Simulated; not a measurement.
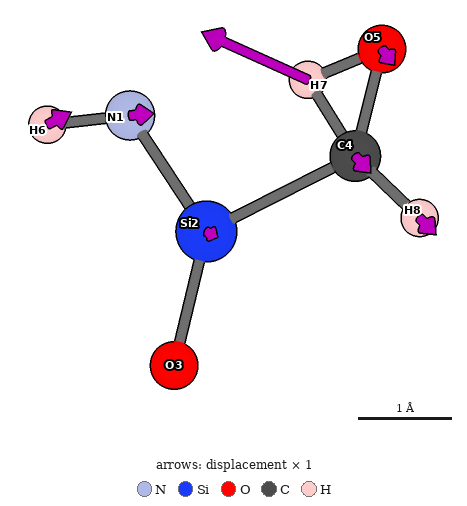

This is a relaxation of CH3NO2Si. The starting structure is drawn; purple arrows show the displacements, at their true length. The two geometries are superimposed by the best rigid fit.

A ball-and-stick model, seen at a tilt.

The run was meant to prepare an end point of a later path (hydrogen shift) calculation, from a guessed geometry; whether the relaxed structure still is that end point isn't judged here.

Computed with an electronic-structure code, RKS CAM-B3LYP-D4/def2-SVP.

Input file:
```yaml
crystal:
  periodic: [false, false, false]
  atoms:
    - { symbol: "N", position_ang: [-0.76178, 0.89772, 0.8266] }
    - { symbol: Si, position_ang: [-0.25593, -0.66166, 0.41643] }
    - { symbol: O, position_ang: [-0.57825, -2.006, 1.01268] }
    - { symbol: C, position_ang: [0.90886, -0.4008, -1.08192] }
    - { symbol: O, position_ang: [1.17346, 0.66979, -1.5664] }
    - { symbol: H, position_ang: [-1.39019, 1.11053, 1.58266] }
    - { symbol: H, position_ang: [0.59645, 0.61437, -0.8371] }
    - { symbol: H, position_ang: [1.35552, -1.32197, -1.51074] }
basis:
  gaussian: { orbitals: def2-SVP }
hamiltonian:
  xc: cam_b3lyp
  dispersion: d4
relax:
  f_tol: 0.02
  max_steps: 50
output:
  orbitals: {}
```

Launched with:
```bash
dft run input.yaml --threads 2 --pin off --max-ram 3072MiB --backend cpu --events-out ev --progress --plain --runs-dir out
```

> Describe the change and its energy.

After 16 geometry steps the energy has fallen by 6.667 eV. Largest force component: 12 eV/Å at the start, 0.013 eV/Å at the end. The atom that moves furthest after the best rigid fit is H7 (1.48 Å). By element the largest moves are H 1.48 Å, N 0.30 Å, C 0.30 Å, O 0.27 Å, Si 0.17 Å. Near-neighbour distances that change, for instance: C4–H7 1.090 → 2.782 Å, O5–H7 0.932 → 2.464 Å, N1–H7 2.166 → 1.016 Å, Si2–H7 1.981 → 2.348 Å. New bonds form: N1–H7 (2.17 → 1.02 Å). Bonds break: C4–H7 (1.09 → 2.78 Å), O5–H7 (0.93 → 2.46 Å). Bond angles that change, for instance: Si2–C4–O5 124.7° → 118.7°, Si2–C4–H8 115.7° → 120.4°, O3–Si2–C4 124.2° → 126.5°. The run took 36 s on 2 threads of Intel(R) Xeon(R) Platinum 8488C (Sapphire Rapids), on a shared host, peak memory 0.23 GiB.
